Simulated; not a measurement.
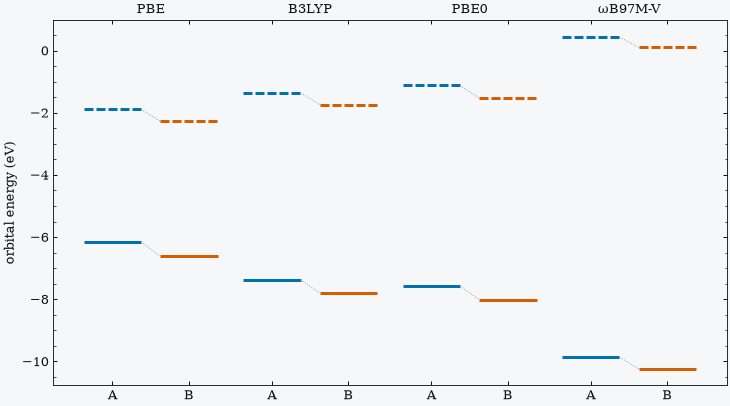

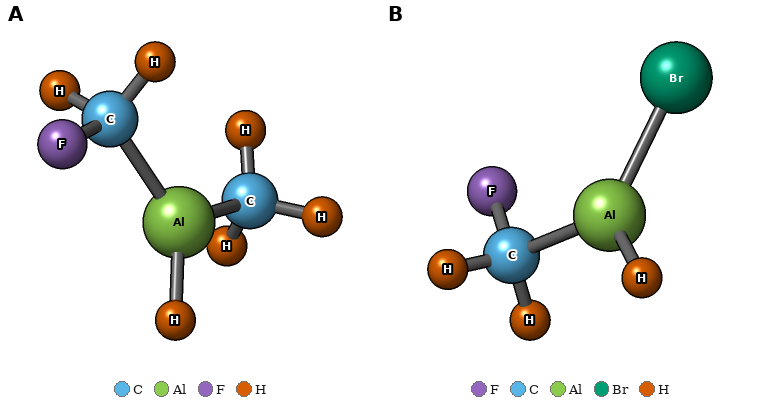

One change: A, C₂H₆AlF (SMILES [CH3][AlH][CH2]F), becomes B, CH₃AlBrF (SMILES F[CH2][AlH][Br]). CH₃ on Al is replaced by Br. HOMO (solid) and LUMO (dashed) computed in def2-TZVPP at PBE0-D4/def2-TZVP geometries, both minima by their frequencies, gas phase. Empty levels above zero depend strongly on the basis.

What does the change do to HOMO and LUMO?

PBE: the HOMO falls by 0.47 eV, the LUMO falls by 0.39 eV, and the separation goes from 4.26 to 4.35 eV. B3LYP: the HOMO falls by 0.43 eV, the LUMO falls by 0.38 eV, and the separation goes from 6.01 to 6.06 eV. PBE0: the HOMO falls by 0.43 eV, the LUMO falls by 0.41 eV, and the separation goes from 6.46 to 6.48 eV. ωB97M-V: the HOMO falls by 0.38 eV, the LUMO falls by 0.34 eV, and the separation goes from 10.30 to 10.34 eV.

Do the functionals agree on the effect?

They agree on the direction for both levels; the HOMO shift lies between −0.47 and −0.38 eV and the LUMO shift between −0.41 and −0.34 eV, while the separations themselves differ by up to 6.0 eV between functionals.

Caveats: one conformer of each flexible molecule.
